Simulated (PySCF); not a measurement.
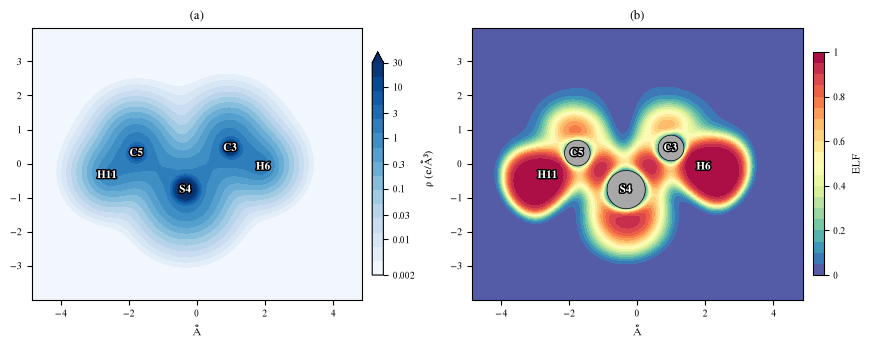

The picture shows: Br₂···C₂H₆S. (a) electron density; (b) electron localisation function on the plane of atoms S4, C3 and H6. Grey discs cover the atomic cores in the ELF map.

Geometry: PBE0-D3(BJ)/def2-SVPD.

Computed with PySCF, wB97M-D3(BJ)/def2-SVPD, SCF density, gas phase.

```yaml
atoms:
  - { symbol: Br, position_ang: [1.3119, 0.0972, 0.0106] }
  - { symbol: Br, position_ang: [-0.8070, -1.0743, 0.1814] }
  - { symbol: C, position_ang: [3.6839, 1.7489, 1.7415] }
  - { symbol: S, position_ang: [3.5651, 1.5343, -0.0421] }
  - { symbol: C, position_ang: [2.7941, 3.0943, -0.5041] }
  - { symbol: H, position_ang: [4.0498, 0.8014, 2.1559] }
  - { symbol: H, position_ang: [4.3913, 2.5532, 1.9839] }
  - { symbol: H, position_ang: [2.6925, 1.9645, 2.1620] }
  - { symbol: H, position_ang: [3.4724, 3.9321, -0.2936] }
  - { symbol: H, position_ang: [1.8447, 3.2201, 0.0337] }
  - { symbol: H, position_ang: [2.5929, 3.0479, -1.5815] }
```

> Describe what can be read from this map.

- The plane passes through C, S and H nuclei.
- C–S (1.80 Å): the density is about 1.3 e/Å³ at the midpoint; the ELF peaks at about 0.95 between the atoms, as expected for a covalent bond.
- C–H (1.10 Å): ρ at the midpoint is about 1.9 e/Å³; the ELF climbs to about 1 towards the hydrogen, as it does in any bond to H: a covalent bond by its length.
- The ELF also peaks beside S4, away from the bonds: lone-pair regions.

Run time: the PySCF run behind this (11 atoms in its input) took 52 s on one thread of AMD EPYC 7R43, with a peak memory of 0.85 GiB. The host was shared with other jobs.
